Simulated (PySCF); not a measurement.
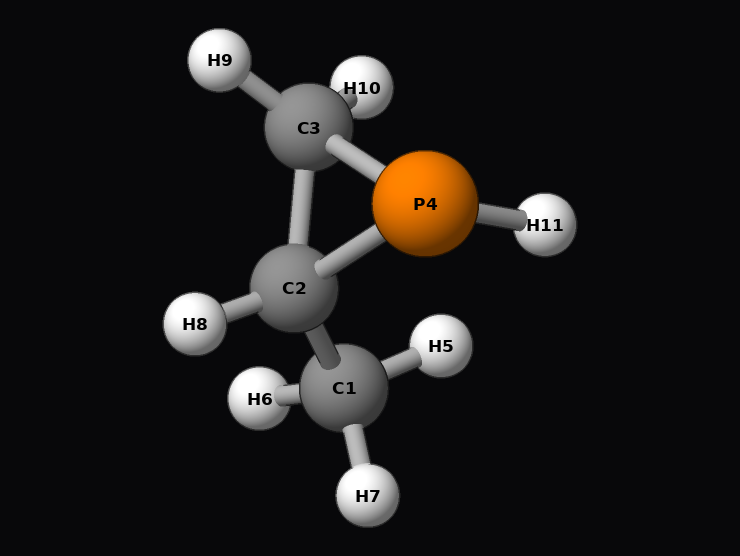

The questions are on isotropic NMR shieldings of the H atoms. Computed geometry: GFN2-xTB optimisation. No frequency run is at hand to confirm it as a minimum. Level of theory: GIAO PBE0/pcSseg-1 NMR shielding, non-relativistic, gas phase (PySCF 2.14.0).

**Which H atom is the most shielded (lowest chemical shift)?**

H11 (32.34 ppm).

**Which H atom is the least shielded (highest chemical shift)?**

H6 (29.54 ppm).

**How wide is the range of H shifts?**

2.80 ppm.

Give the isotropic NMR shieldings of the H atoms atom by atom.

```csv
atom,σ (ppm)
H5,31.47
H6,29.54
H7,29.64
H8,30.49
H9,30.78
H10,30.78
H11,32.34
```

The geometry is semi-empirical. Around P such bond lengths and angles can be off by a tenth of an ångström or more and by several degrees, and values that hang on the shape move with them.

The PBE0/pcSseg-1 NMR shielding run behind this (11 atoms in its input) took 7.6 s on one thread of Arm Neoverse V2, with a peak memory of 0.5 GiB. The host was shared, so the time is rough.
